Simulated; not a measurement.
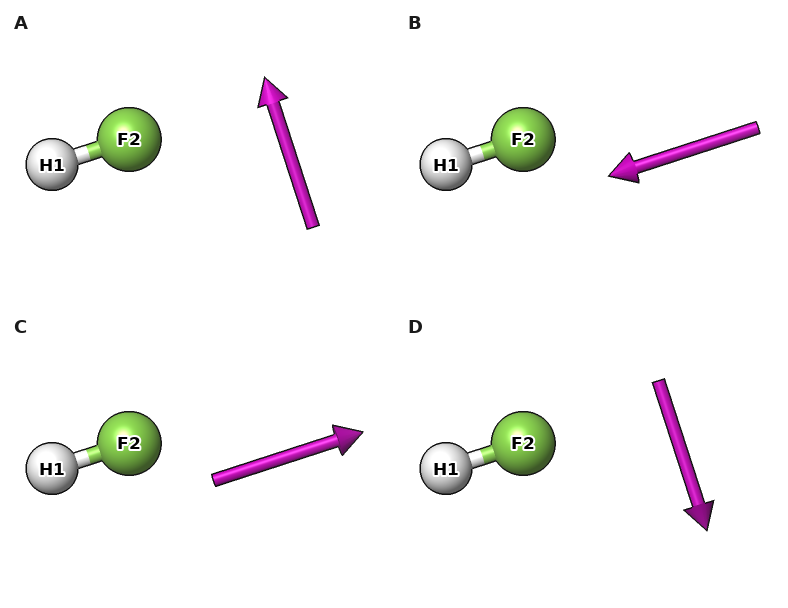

The same molecule four times, each with an arrow. Computed geometry: PBE0-D4/def2-TZVP optimisation. Level of theory: RKS PBE0-D4/def2-TZVP.

Question: Which arrow points along the dipole moment, from the negative to the positive end?

Answer: B. The dipole moment is 1.93 D; it points from the side of F2 to the side of H1 (the outermost atoms at the two ends).

The PBE0-D4/def2-TZVP relaxation behind this (2 atoms in its input) needed 0.55 s of wall time on 4 threads (processor not recorded). The program was a development build.
